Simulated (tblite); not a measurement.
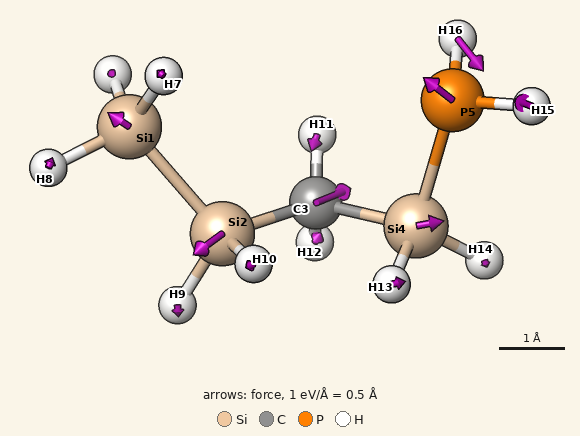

Starting geometry of CH$_{11}$PSi$_{3}$ with the computed forces as purple arrows. The picture is a ball-and-stick view, seen at a tilt.

All numbers below come from GFN2-xTB geometry optimisation, gas phase (tblite). 

Is this structure relaxed? If not, where do the atoms go?

Answer. It isn't relaxed: the largest force vector, on the C atom, is 1.97 eV/Å. The final displacements have little in common with the starting forces (cosine between the two patterns 0.17). An H atom moves most after the best rigid fit: 1.02 Å. Largest moves by element: H 1.02 Å, P 0.86 Å, C 0.48 Å, Si 0.48 Å. Some distances before and after: C–Si 1.831 → 1.915 Å, Si–Si 2.233 → 2.311 Å, H–P 1.458 → 1.384 Å, H–P 1.440 → 1.381 Å. Among the angles between lasting bonds that change: H–P–H 112.9° → 92.2°, Si–P–H 112.1° → 94.4°, Si–P–H 106.0° → 95.7°. Among other motions, groups turn about C–Si by about 45°, C–Si by about 40°. The energy falls by 1.004 eV in 152 geometry steps.

Cost: the GFN2-xTB geometry optimisation behind this (16 atoms in its input) took 1.2 s of wall time on one thread of Arm Neoverse V1, with a peak memory of 0.18 GiB. The host was shared, so the time is rough.
